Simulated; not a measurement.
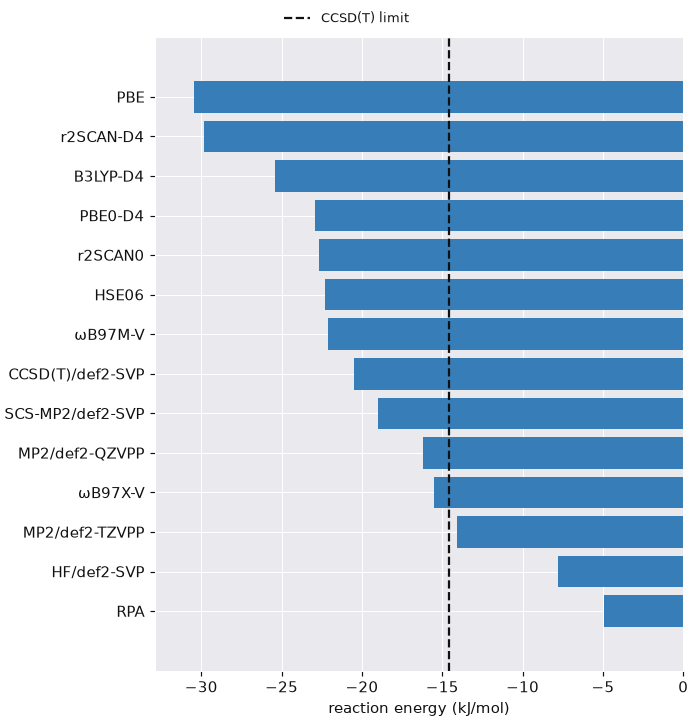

Electronic reaction energy of C₂H₈Al₂ (C[CH2][AlH][AlH2]) + B₂SiH₆O (BOB[SiH3]) → AlB₂SiH₇O (BOB[SiH2][AlH2]) + C₂H₇Al (C[CH2][AlH2]) (SMILES in brackets) at several levels (functionals in def2-TZVPP unless a basis is named), isolated molecules at PBE0-D4 triple-zeta geometries, minima by their frequencies, no zero-point or thermal terms. The line is frozen-core CCSD(T) at the basis limit (MP2 extrapolated from triple and quadruple zeta, plus CCSD(T) less MP2 in a smaller set). RPA holds a correlation term that converges slowly with the basis, so part of the distance to the limit is basis error. No dispersion term is added to PBE, r2SCAN0 and HSE06. The distance of CCSD(T)/def2-SVP, SCS-MP2/def2-SVP, MP2/def2-QZVPP, MP2/def2-TZVPP and HF/def2-SVP to the limit includes basis error.

### What do zero-point energy and temperature add?

Zero-point change −2.4 kJ/mol; at 298.15 K and 1 bar the CCSD(T) limit plus thermal terms gives an enthalpy of reaction of −16.8 and a free energy of −17.9 kJ/mol (harmonic PBE0-D4 modes, ideal gas).

### What range do the values span, the line included?

From −30.5 kJ/mol (PBE) to −4.9 kJ/mol (RPA).

Caveats: one conformer of each flexible molecule.
